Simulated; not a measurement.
CH5BO: several calculations on one system

## 1. Relaxation

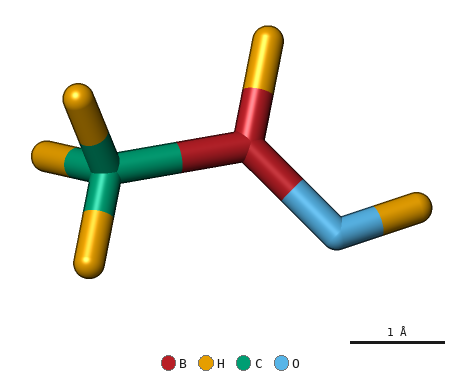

This is the input geometry for a relaxation of CH$_{5}$BO. The picture is a stick view, seen at a tilt.

The run was meant to prepare an end point of a later path (reaction) calculation, from a guessed geometry; whether the relaxed structure still is that end point isn't judged here.

Method: RHF/def2-SVP.

Input
```yaml
crystal:
  periodic: [false, false, false]
  atoms:
    - { symbol: B, position_ang: [0.204156, -0.195206, 0.270195] }
    - { symbol: H, position_ang: [0.005283, -0.444195, 1.415563] }
    - { symbol: C, position_ang: [1.723772, 0.026012, -0.093463] }
    - { symbol: H, position_ang: [2.260577, -0.911546, 0.092509] }
    - { symbol: H, position_ang: [1.911468, 0.334577, -1.12409] }
    - { symbol: H, position_ang: [2.161569, 0.764719, 0.585314] }
    - { symbol: O, position_ang: [-0.787572, -0.126819, -0.63172] }
    - { symbol: H, position_ang: [-1.649654, -0.294342, -0.285908] }
basis:
  gaussian: { orbitals: def2-SVP }
hamiltonian:
  xc: hf
relax:
  f_tol: 0.03
  max_steps: 50
```

Run as
```bash
dft run input.yaml --threads 1 --pin off --max-ram 2048MiB --backend cpu --events-out ev --progress --plain --runs-dir out
```

### What does the optimiser find from here?

Over 3 accepted moves (4 points after the start) the energy falls by 3.85 kJ/mol. Largest force component: 0.69 eV/Å at the start, 0.029 eV/Å at the end. The line search rejected the trial step at point 3 of the run, counted from 0. H2 moves most after the best rigid fit: 0.10 Å. Largest moves by element: H 0.10 Å, O 0.04 Å, B 0.04 Å, C 0.01 Å. Among the contacts that change: B1–H2 1.189 → 1.211 Å, B1–O7 1.342 → 1.347 Å. Bond angles that change, for instance: H2–B1–C3 114.4° → 121.0°, H2–B1–O7 122.3° → 118.8°, C3–B1–O7 123.3° → 120.2°.

Step by step:

```
step  E − E(0), kJ/mol  largest force component, eV/Å      note
   0              0.00                         0.6854          
   1             -3.41                         0.2643          
   2             -3.82                         0.0753          
   3             -3.80                         0.1241  rejected
   4             -3.85                         0.0285
```

The structure at the end:

```xyz
8

B     0.2211   -0.2067    0.3057
H    -0.0890   -0.4787    1.4441
C     1.7289    0.0227   -0.0914
H     2.2973   -0.8979    0.0814
H     1.8547    0.3181   -1.1341
H     2.1829    0.7836    0.5511
O    -0.7472   -0.1139   -0.6259
H    -1.6190   -0.2740   -0.3026
```

After the run, drawn alike:

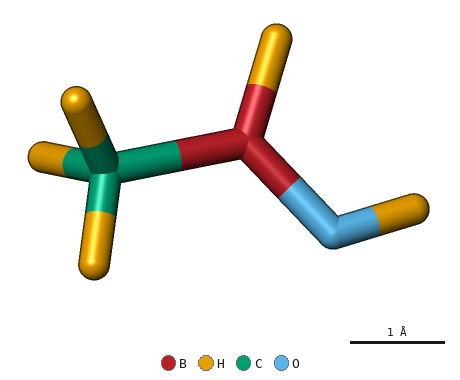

Limits of the set-up: Hartree-Fock leaves out electron correlation.

## 2. Relaxation

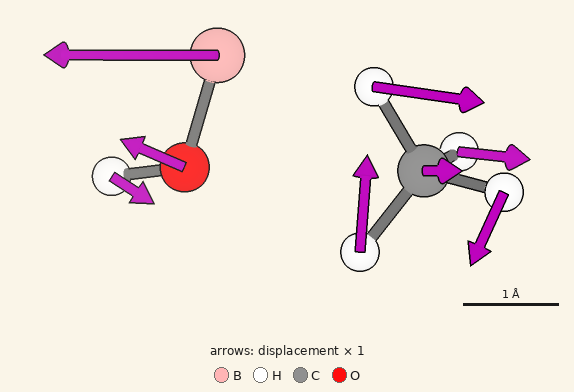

A relaxation of CH₅BO. The starting structure is drawn; purple arrows show the displacements, at their true length. The two geometries are superimposed by the best rigid fit.

Style: ball-and-stick. Shown at a tilt.

The run was meant to prepare an end point of a later path (reaction) calculation, from a guessed geometry; whether the relaxed structure still is that end point isn't judged here.

Theory: RHF/def2-SVP. Set-up: no spin polarisation; force threshold 0.03 eV/Å; at most 50 steps.

Which element moves most?

Boron: up to 2.05 Å, against 1.33 Å for hydrogen.

Describe the change and its energy.

The energy falls by 0.304 eV in 39 accepted moves (44 points after the start). The largest force component goes from 0.78 to 0.0019 eV/Å. The line search rejected the trial steps at points 7, 19, 34, 36, 39 of the run, counted from 0. The forces were under the threshold at step 8 (counted from 0), but the run went on from there. The largest move after the best rigid fit is that of the B atom, 2.05 Å. By element the largest moves are B 2.05 Å, H 1.33 Å, O 0.75 Å, C 0.46 Å. Among the contacts that change: C–H 1.097 → 1.090 Å, B–O 1.292 → 1.288 Å. Bond angles that change, for instance: B–O–H 119.1° → 123.0°. The run took 46 s on 1 thread of Intel(R) Xeon(R) Platinum 8259CL CPU @ 2.50GHz (Skylake/Cascade Lake), with other jobs on the host, peak memory 0.14 GiB.

Limits of the set-up: the start holds two separate molecules, 2.4 Å apart at their closest, whose relative position is a soft coordinate and is computed without a dispersion correction; Hartree-Fock leaves out electron correlation.

## 3. Path

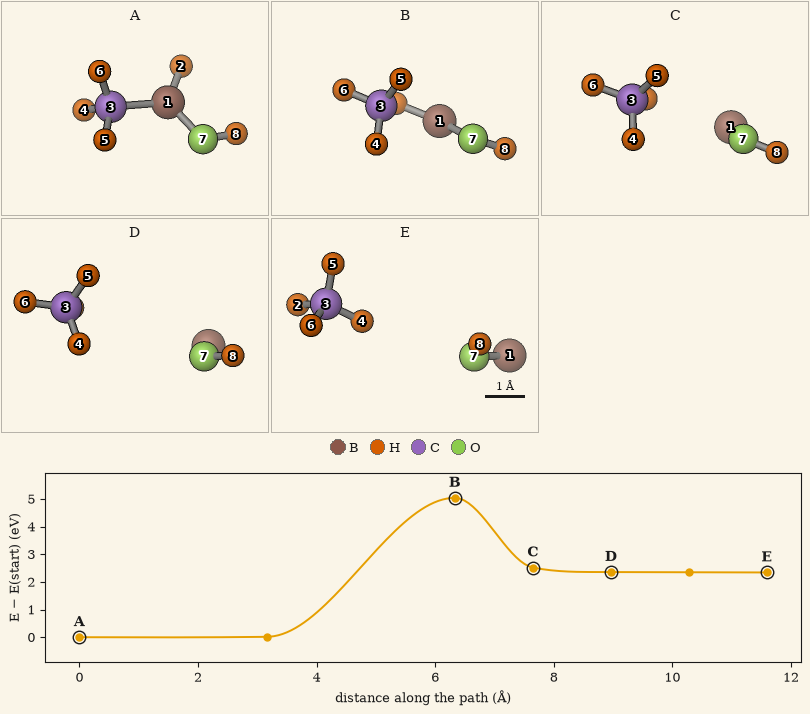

A nudged-elastic-band calculation for CH5BO. Images are numbered from 0 (start) to 6 (end). Frames A to E are images 0, 2, 3, 4, 6. Style: ball-and-stick. Shown at a tilt.

All numbers below come from RHF/def2-SVP. Settings: 5 movable images; climbing image; force threshold 0.05 eV/Å; iteration limit 60; starting path through a guess of the saddle point.

> Describe the mechanism and the energy profile.

Forward barrier 5.04 eV, backward barrier 2.70 eV, with image 2 at the top; the reaction energy is +2.34 eV. Breaking: B1–C3 (1.58 → 1.94 at the top → 5.20 Å), B1–H2 (1.21 → 1.23 at the top → 5.69 Å). Forming: H2–C3 (2.43 → 1.43 at the top → 1.09 Å). The band converged in 47 iterations, with a climbing image at the top.

Limits of the set-up: Hartree-Fock leaves out electron correlation.

Cost: 3.6 min on 1 thread of Intel(R) Xeon(R) Platinum 8259CL CPU @ 2.50GHz (Skylake/Cascade Lake) (shared host), peak memory 0.14 GiB.
